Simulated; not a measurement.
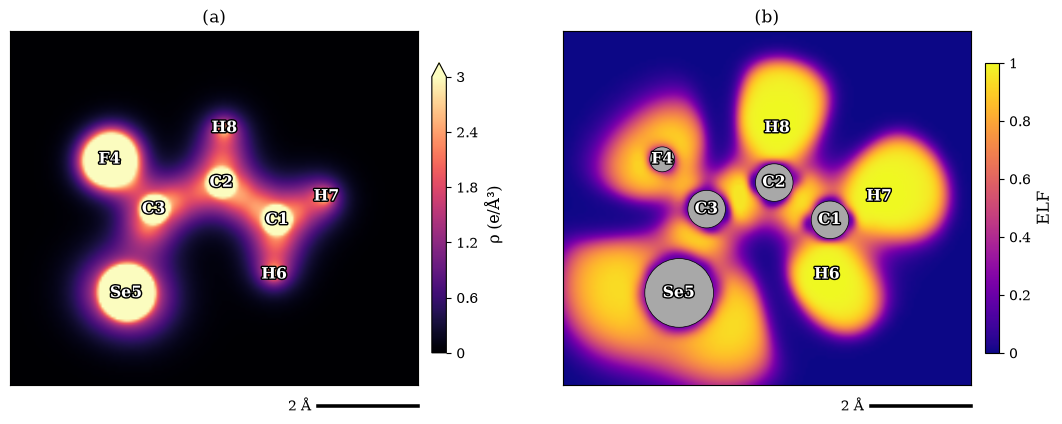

Figure 1: C3H3FSe (SMILES C=CC(F)=[Se]). (a) electron density; (b) ELF on the molecular plane. Grey discs cover the atomic cores in the ELF map.

Geometry: r2SCAN-D4/def2-SVP.

Level of theory: isolated molecule in a Gaussian basis; Kohn-Sham density functional theory, functional PBE0.

```json
{"atom": "C", "x (Å)": "0.5431", "y (Å)": "-1.4061", "z (Å)": "0.6484"}
{"atom": "C", "x (Å)": "0.1087", "y (Å)": "-0.3587", "z (Å)": "1.3725"}
{"atom": "C", "x (Å)": "0.1991", "y (Å)": "1.0340", "z (Å)": "0.9562"}
{"atom": "F", "x (Å)": "-0.3194", "y (Å)": "1.8340", "z (Å)": "1.8955"}
{"atom": "Se", "x (Å)": "0.8633", "y (Å)": "1.7259", "z (Å)": "-0.5299"}
{"atom": "H", "x (Å)": "1.0058", "y (Å)": "-1.2516", "z (Å)": "-0.3320"}
{"atom": "H", "x (Å)": "0.4418", "y (Å)": "-2.4267", "z (Å)": "1.0259"}
{"atom": "H", "x (Å)": "-0.3549", "y (Å)": "-0.5108", "z (Å)": "2.3546"}
```

### Interpret the plot.

The section cuts through C, F, Se and H sites.
C–F (1.34 Å): ρ is about 2.3 e/Å³ halfway; the ELF peaks at about 0.85 between the atoms; a polar covalent bond.
C–C (1.35 Å): the density is about 2.3 e/Å³ at the midpoint; the ELF peaks at about 0.95 between the atoms, as expected for a covalent bond.
C–Se (1.77 Å): ρ is about 1.3 e/Å³ halfway; the ELF peaks at about 0.90 between the atoms, as expected for localised, covalent bonding.
C–H (1.09 Å): ρ is about 2 e/Å³ halfway; the ELF climbs to about 1 towards the hydrogen, as it does in any bond to H: a covalent bond by its length.
C–C (1.46 Å): ρ at the midpoint is about 1.9 e/Å³; the ELF peaks at about 0.95 between the atoms: a covalent bond.
The ELF also peaks beside Se5 and F4, away from the bonds: lone-pair regions.

Time and hardware: the run behind this (8 atoms in its input) took 21 s on 2 threads of Intel Xeon at 2.5 GHz (Skylake/Cascade Lake). The command was `dft run input.yaml --threads 2 --pin off --max-ram 4350MiB --events-out events.jsonl --progress --plain --runs-dir runs`. The host was shared, so the time is rough. The program was a development build.
